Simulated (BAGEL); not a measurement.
# C2H4O2 (methyl formate): levels of theory compared

Wanted: a comparison of 6 runs (HF/STO-3G, HF/def2-SVP, B3LYP/6-31G*, PBE0/def2-SVP, RI-MP2/aug-cc-pVDZ) of C2H4O2 (methyl formate). 

The calculation is run with BAGEL 1.2.2.

3 further runs of the same task are left out: 1 that didn't finish, 2 set aside as unsound or not needed.

### Step 1. The structure to begin with

C2H4O2: 8 atoms, total charge 0, spin state singlet. As SMILES, `COC=O`. The coordinates come from a PBE0-D4/def2-TZVP relaxation. This is one conformer, not always the lowest.

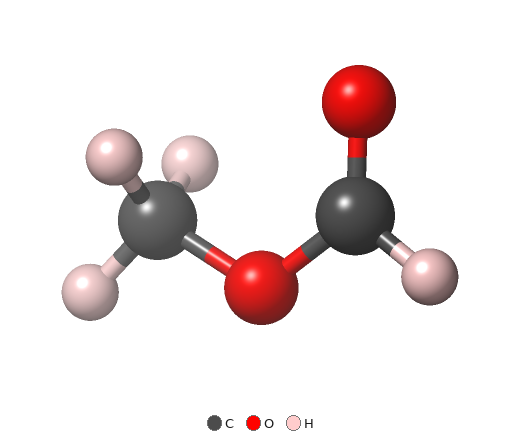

Viewed from a chosen angle; carbon dark grey, oxygen red, hydrogen pink.

### Step 2. The energy at HF/STO-3G (run 1)

The input, input.json:

```json
{ "bagel": [

{
  "title": "molecule",
  "basis": "sto-3g",
  "df_basis": "qzvpp-jkfit",
  "angstrom": true,
  "geometry": [
    { "atom": "C", "xyz": [    0.012500,    1.014000,   -0.113700 ] },
    { "atom": "O", "xyz": [    0.065700,   -0.091700,    0.787600 ] },
    { "atom": "C", "xyz": [    0.016500,   -1.291800,    0.216700 ] },
    { "atom": "O", "xyz": [   -0.066200,   -1.504700,   -0.957200 ] },
    { "atom": "H", "xyz": [   -0.916500,    0.996100,   -0.684900 ] },
    { "atom": "H", "xyz": [    0.062500,    1.905400,    0.506600 ] },
    { "atom": "H", "xyz": [    0.853900,    0.981700,   -0.806900 ] },
    { "atom": "H", "xyz": [    0.064000,   -2.066100,    0.996100 ] }
  ]
},
{ "title": "hf", "df": false },
{ "title": "print", "file": "orbitals.molden", "orbitals": true }

]}
```

Command:

```
$ BAGEL_NUM_THREADS=1 BAGEL input.json > input.out
```

The program printed:

```text
* using 1 threads per process

  ===============================================================
  ===============================================================

  *** Geometry ***

  { "atom" : "C", "xyz" : [      0.023622,      1.916182,     -0.214862 ] },
  { "atom" : "O", "xyz" : [      0.124155,     -0.173288,      1.488348 ] },
  { "atom" : "C", "xyz" : [      0.031180,     -2.441148,      0.409504 ] },
  { "atom" : "O", "xyz" : [     -0.125100,     -2.843471,     -1.808846 ] },
  { "atom" : "H", "xyz" : [     -1.731934,      1.882356,     -1.294273 ] },
  { "atom" : "H", "xyz" : [      0.118108,      3.600684,      0.957335 ] },
  { "atom" : "H", "xyz" : [      1.613637,      1.855144,     -1.524820 ] },
  { "atom" : "H", "xyz" : [      0.120942,     -3.904363,      1.882356 ] },

  Number of auxiliary basis functions:      376

  Since a DF basis is specified, we compute 2- and 3-index integrals:
    o Being stored without compression. Storage requirement is 0.002 GB

  Number of basis functions:       24
  Number of electrons      :       32

    * METHOD: MOLECULE                             0.09

  *** RHF ***

  === Nuclear Repulsion ===
   122.9588651028

      * DIIS with orbital gradients will be used.

  === RHF iteration (sto-3g) ===
      0       -224.49024361          0.03908576           0.04
      1       -224.74826547          0.01562060           0.04
      2       -224.78679757          0.00607431           0.04
      3       -224.79409921          0.00110344           0.04
      4       -224.79456207          0.00043912           0.04
      5       -224.79464523          0.00012357           0.03
      6       -224.79465190          0.00003172           0.03
      7       -224.79465244          0.00000904           0.03
      8       -224.79465248          0.00000346           0.03
      9       -224.79465248          0.00000111           0.03
     10       -224.79465248          0.00000022           0.03
     11       -224.79465248          0.00000007           0.03
     12       -224.79465248          0.00000003           0.03
     13       -224.79465248          0.00000001           0.03
    * SCF iteration converged.

    * Permanent dipole moment:
           (   -0.019424,    -0.363305,    -0.239100) a.u.

    * METHOD: HF                                   0.52

    * METHOD: PRINT                                0.00

  ===============================================================
```

It took 0.83 s on 1 thread of Intel Xeon Platinum 8375C at 2.90GHz (Ice Lake), shared host; peak memory 0.081 GiB.

### Step 3. The energy at HF/def2-SVP (run 2)

The input, input.json:

```json
{ "bagel" : [

{
  "title" : "molecule",
  "basis" : "svp",
  "df_basis" : "qzvpp-jkfit",
  "angstrom" : "false",
  "geometry" : [
    { "atom" : "C", "xyz" : [  0.02362158,  1.91618229, -0.21486186 ] },
    { "atom" : "O", "xyz" : [  0.12415501, -0.17328789,  1.48834830 ] },
    { "atom" : "C", "xyz" : [  0.03118048, -2.44114821,  0.40950365 ] },
    { "atom" : "O", "xyz" : [ -0.12509987, -2.84347090, -1.80884585 ] },
    { "atom" : "H", "xyz" : [ -1.73193399,  1.88235619, -1.29427342 ] },
    { "atom" : "H", "xyz" : [  0.11810788,  3.60068416,  0.95733525 ] },
    { "atom" : "H", "xyz" : [  1.61363714,  1.85514414, -1.52482001 ] },
    { "atom" : "H", "xyz" : [  0.12094247, -3.90436315,  1.88235619 ] }
  ]
},
{
  "title" : "hf",
  "df" : "false"
},
{
  "title" : "print",
  "file" : "orbitals.molden",
  "orbitals" : "true"
}

]}
```

Command:

```
$ BAGEL_NUM_THREADS=1 BAGEL input.json > input.out
```

The program printed:

```text
* using 1 threads per process

  ===============================================================
  ===============================================================

  *** Geometry ***

  { "atom" : "C", "xyz" : [      0.023622,      1.916182,     -0.214862 ] },
  { "atom" : "O", "xyz" : [      0.124155,     -0.173288,      1.488348 ] },
  { "atom" : "C", "xyz" : [      0.031180,     -2.441148,      0.409504 ] },
  { "atom" : "O", "xyz" : [     -0.125100,     -2.843471,     -1.808846 ] },
  { "atom" : "H", "xyz" : [     -1.731934,      1.882356,     -1.294273 ] },
  { "atom" : "H", "xyz" : [      0.118108,      3.600684,      0.957335 ] },
  { "atom" : "H", "xyz" : [      1.613637,      1.855144,     -1.524820 ] },
  { "atom" : "H", "xyz" : [      0.120942,     -3.904363,      1.882356 ] },

  Number of auxiliary basis functions:      376

  Since a DF basis is specified, we compute 2- and 3-index integrals:
    o Being stored without compression. Storage requirement is 0.017 GB

  Number of basis functions:       76
  Number of electrons      :       32

    * METHOD: MOLECULE                             0.14

  *** RHF ***

  === Nuclear Repulsion ===
   122.9588650733

      * DIIS with orbital gradients will be used.

  === RHF iteration (svp) ===
      0       -214.61691334          0.04373066           0.31
      1       -226.36002312          0.05267010           0.32
      2       -227.43328151          0.02047673           0.29
      3       -227.58784783          0.00783423           0.29
      4       -227.61301813          0.00164438           0.29
      5       -227.61443912          0.00052111           0.29
      6       -227.61466787          0.00023175           0.28
      7       -227.61473783          0.00007929           0.28
      8       -227.61474866          0.00003183           0.28
      9       -227.61474998          0.00001132           0.27
     10       -227.61475020          0.00000386           0.27
     11       -227.61475023          0.00000177           0.27
     12       -227.61475023          0.00000083           0.26
     13       -227.61475023          0.00000029           0.26
     14       -227.61475023          0.00000013           0.25
     15       -227.61475023          0.00000006           0.24
     16       -227.61475023          0.00000003           0.24
     17       -227.61475023          0.00000001           0.24
     18       -227.61475023          0.00000000           0.23
    * SCF iteration converged.

    * Permanent dipole moment:
           (   -0.040696,    -0.548466,    -0.525594) a.u.

    * METHOD: HF                                   5.30

    * METHOD: PRINT                                0.01

  ===============================================================
```

It took 5.7 s on 1 thread of Intel Xeon Platinum 8375C at 2.90GHz (Ice Lake), shared host; peak memory 0.081 GiB.

Runs 3 to 4 aren't shown in full; the table further down has their settings and results.

### Step 4. Energy and gradient at PBE0/def2-SVP (density fitting with qzvpp-jkfit) (run 5)

The input, input.json:

```json
{ "bagel" : [

{
  "title" : "molecule",
  "basis" : "svp",
  "df_basis" : "qzvpp-jkfit",
  "angstrom" : false,
  "geometry" : [
    { "atom" : "C", "xyz" : [     0.02362158,     1.91618229,    -0.21486186 ] },
    { "atom" : "O", "xyz" : [     0.12415501,    -0.17328789,     1.48834830 ] },
    { "atom" : "C", "xyz" : [     0.03118048,    -2.44114821,     0.40950365 ] },
    { "atom" : "O", "xyz" : [    -0.12509987,    -2.84347090,    -1.80884585 ] },
    { "atom" : "H", "xyz" : [    -1.73193399,     1.88235619,    -1.29427342 ] },
    { "atom" : "H", "xyz" : [     0.11810788,     3.60068416,     0.95733525 ] },
    { "atom" : "H", "xyz" : [     1.61363714,     1.85514414,    -1.52482001 ] },
    { "atom" : "H", "xyz" : [     0.12094247,    -3.90436315,     1.88235619 ] }
  ]
},

{
  "title" : "force",
  "method" : [
    { "title" : "ks", "xc_func" : "pbe0" }
  ]
}

]}
```

Command:

```
$ BAGEL_NUM_THREADS=1 BAGEL input.json > input.out
```

The program printed:

```text
* using 1 threads per process

  ===============================================================
  ===============================================================

  *** Geometry ***

  { "atom" : "C", "xyz" : [      0.023622,      1.916182,     -0.214862 ] },
  { "atom" : "O", "xyz" : [      0.124155,     -0.173288,      1.488348 ] },
  { "atom" : "C", "xyz" : [      0.031180,     -2.441148,      0.409504 ] },
  { "atom" : "O", "xyz" : [     -0.125100,     -2.843471,     -1.808846 ] },
  { "atom" : "H", "xyz" : [     -1.731934,      1.882356,     -1.294273 ] },
  { "atom" : "H", "xyz" : [      0.118108,      3.600684,      0.957335 ] },
  { "atom" : "H", "xyz" : [      1.613637,      1.855144,     -1.524820 ] },
  { "atom" : "H", "xyz" : [      0.120942,     -3.904363,      1.882356 ] },

  Number of auxiliary basis functions:      376

  Since a DF basis is specified, we compute 2- and 3-index integrals:
    o Being stored without compression. Storage requirement is 0.017 GB

  Number of basis functions:       76
  Number of electrons      :       32

    * METHOD: MOLECULE                             0.14

  The gradients will be computed analytically.

  *** Kohn-Sham DFT ***

    * Removing 14742 points whose weight is below 1.00e-10
    * Grid points: 104506

  === Nuclear Repulsion ===
   122.9588650733

       - DIIS with orbital gradients will be used.

  === KS iteration (pbe0 / svp) ===
      0       -197.53349495          0.13960721           0.25
      1       -154.21292072          0.20103443           0.24
      2       -195.88168392          0.14776333           0.26
      3       -226.76921982          0.07361611           0.28
      4       -228.34437034          0.02855887           0.24
      5       -227.47200483          0.05223289           0.24
      6       -228.09099881          0.03571083           0.23
      7       -228.41516889          0.02256990           0.24
      8       -228.58111249          0.01224495           0.25
      9       -228.63720165          0.00199926           0.24
     10       -228.63845331          0.00059614           0.24
     11       -228.63853014          0.00033928           0.24
     12       -228.63857328          0.00005897           0.24
     13       -228.63857455          0.00000745           0.24
     14       -228.63857457          0.00000283           0.24
     15       -228.63857457          0.00000148           0.24
     16       -228.63857457          0.00000047           0.25
     17       -228.63857457          0.00000008           0.24
     18       -228.63857457          0.00000004           0.24
     19       -228.63857457          0.00000002           0.24
     20       -228.63857457          0.00000001           0.24
    * SCF iteration converged.

    * Permanent dipole moment:
           (   -0.034228,    -0.572816,    -0.428774) a.u.

  * Nuclear energy gradient

    o Atom   0
        x         -0.0004321651
        y          0.0072449045
        z         -0.0074120583
    o Atom   1
        x          0.0002697171
        y         -0.0020930414
        z          0.0039784007
    o Atom   2
        x          0.0000134629
        y         -0.0034978082
        z          0.0008083231
    o Atom   3
        x          0.0001996939
        y         -0.0005215427
        z          0.0028570901
    o Atom   4
        x          0.0049218867
        y         -0.0003021408
        z          0.0035289720
    o Atom   5
        x         -0.0002371672
        y         -0.0053814068
        z         -0.0028048892
    o Atom   6
        x         -0.0044190163
        y         -0.0002324574
        z          0.0041970273
    o Atom   7
        x         -0.0003130853
        y          0.0047870596
        z         -0.0051522540
  * Gradient computed with                              3.68

    * METHOD: FORCE                                9.37

  ===============================================================
```

It took 9.9 s on 1 thread of Intel Xeon Platinum 8375C at 2.90GHz (Ice Lake), shared host; peak memory 0.86 GiB.

### Step 5. The energy at RI-MP2/aug-cc-pVDZ (density fitting with qzvpp-jkfit) (run 6)

The input, input.json:

```json
{ "bagel": [

{
  "title": "molecule",
  "basis": "aug-cc-pvdz.json",
  "df_basis": "qzvpp-jkfit",
  "angstrom": false,
  "geometry": [
    { "atom": "C", "xyz": [  0.02362158,  1.91618229, -0.21486186 ] },
    { "atom": "O", "xyz": [  0.12415501, -0.17328789,  1.48834830 ] },
    { "atom": "C", "xyz": [  0.03118048, -2.44114821,  0.40950365 ] },
    { "atom": "O", "xyz": [ -0.12509987, -2.84347090, -1.80884585 ] },
    { "atom": "H", "xyz": [ -1.73193399,  1.88235619, -1.29427342 ] },
    { "atom": "H", "xyz": [  0.11810788,  3.60068416,  0.95733525 ] },
    { "atom": "H", "xyz": [  1.61363714,  1.85514414, -1.52482001 ] },
    { "atom": "H", "xyz": [  0.12094247, -3.90436315,  1.88235619 ] }
  ]
},
{
  "title": "hf"
},
{
  "title": "mp2",
  "ncore": 4
}

]}
```

The basis set aug-cc-pVDZ is read from a file made from the Basis Set Exchange's data (not shown).

Command:

```
$ BAGEL_NUM_THREADS=1 BAGEL input.json > input.out
```

The program printed:

```text
* using 1 threads per process

  ===============================================================
  ===============================================================

  *** Geometry ***

  { "atom" : "C", "xyz" : [      0.023622,      1.916182,     -0.214862 ] },
  { "atom" : "O", "xyz" : [      0.124155,     -0.173288,      1.488348 ] },
  { "atom" : "C", "xyz" : [      0.031180,     -2.441148,      0.409504 ] },
  { "atom" : "O", "xyz" : [     -0.125100,     -2.843471,     -1.808846 ] },
  { "atom" : "H", "xyz" : [     -1.731934,      1.882356,     -1.294273 ] },
  { "atom" : "H", "xyz" : [      0.118108,      3.600684,      0.957335 ] },
  { "atom" : "H", "xyz" : [      1.613637,      1.855144,     -1.524820 ] },
  { "atom" : "H", "xyz" : [      0.120942,     -3.904363,      1.882356 ] },

  Number of auxiliary basis functions:      376

  Since a DF basis is specified, we compute 2- and 3-index integrals:
    o Being stored without compression. Storage requirement is 0.049 GB

  Number of basis functions:      128
  Number of electrons      :       32

    * METHOD: MOLECULE                             0.21

  *** RHF ***

  === Nuclear Repulsion ===
   122.9588650733

      * DIIS with orbital gradients will be used.

  === RHF iteration (aug-cc-pvdz.json) ===
      0       -227.58803751          0.01490363           0.05
      1       -227.74974519          0.01022329           0.05
      2       -227.81922281          0.00168577           0.05
      3       -227.82154027          0.00080893           0.05
      4       -227.82205277          0.00018993           0.05
      5       -227.82210639          0.00010261           0.05
      6       -227.82212224          0.00004488           0.05
      7       -227.82212797          0.00001036           0.05
      8       -227.82212822          0.00000283           0.05
      9       -227.82212823          0.00000094           0.05
     10       -227.82212824          0.00000038           0.05
     11       -227.82212824          0.00000018           0.05
     12       -227.82212824          0.00000006           0.05
     13       -227.82212824          0.00000002           0.05
     14       -227.82212824          0.00000001           0.07
    * SCF iteration converged.

    * Permanent dipole moment:
           (   -0.044349,    -0.550329,    -0.578209) a.u.

    * METHOD: HF                                   0.92

  *** RHF ***

  === Nuclear Repulsion ===
   122.9588650733

      * DIIS with orbital gradients will be used.

  === RHF iteration (aug-cc-pvdz.json) ===
      0       -227.82212824          0.00000000           0.05
    * SCF iteration converged.

    * Permanent dipole moment:
           (   -0.044349,    -0.550329,    -0.578208) a.u.

  === DF-MP2 calculation ===

    * freezing 4 orbitals
    * 3-index integral transformation done
    * assembly done

      MP2 correlation energy:   -0.6717488939      0.05

      MP2 total energy:       -228.4938771298

    * METHOD: MP2                                  0.17

  ===============================================================
```

Run time: 1.5 s. Hardware: 1 thread of Intel Xeon Platinum 8375C at 2.90GHz (Ice Lake), shared host; peak memory 0.13 GiB.

### Step 6. Overview of the runs

| run | level | integral approximation | Cartesian functions | energy (Eh) | dipole moment (D) | wall time |
| --- | --- | --- | --- | --- | --- | --- |
| 1 | HF/STO-3G | none | no | -224.794652 | 1.11 | 0.83 s |
| 2 | HF/def2-SVP | none | no | -227.614750 | 1.93 | 5.7 s |
| 3 | B3LYP/6-31G* (density fitting with qzvpp-jkfit, spherical functions) | qzvpp-jkfit | no | -229.058486 | 1.83 | 5.7 s |
| 4 | B3LYP/6-31G* (density fitting with qzvpp-jkfit, Cartesian functions) | qzvpp-jkfit | yes | -229.062551 | 1.82 | 9.9 s |
| 5 | PBE0/def2-SVP (density fitting with qzvpp-jkfit) | qzvpp-jkfit | no | -228.638575 | 1.82 | 9.9 s |
| 6 | RI-MP2/aug-cc-pVDZ (density fitting with qzvpp-jkfit) | qzvpp-jkfit | no | -228.493877 | – | 1.5 s |

### Step 7. Outcome

```
                                          quantity          value
                               run 6: total energy  -228.49388 Eh
run 6: correlation energy (4 core orbitals frozen)     -671.7 mEh
```

**Reading.** Over runs 1, 2, 3, 4, 5 the dipole moment (its size) runs from 1.11 D (HF/STO-3G) to 1.93 D (HF/def2-SVP). Over runs 1, 2, 3 the HOMO–LUMO gap runs from 7.98 eV (B3LYP/6-31G*) to 17.99 eV (HF/STO-3G). The two ends differ in method and basis. Totals of different functionals can't be ranked against each other. In run 1 the basis is minimal, so the values are rough. All runs together took 34 s, the longest 9.9 s.
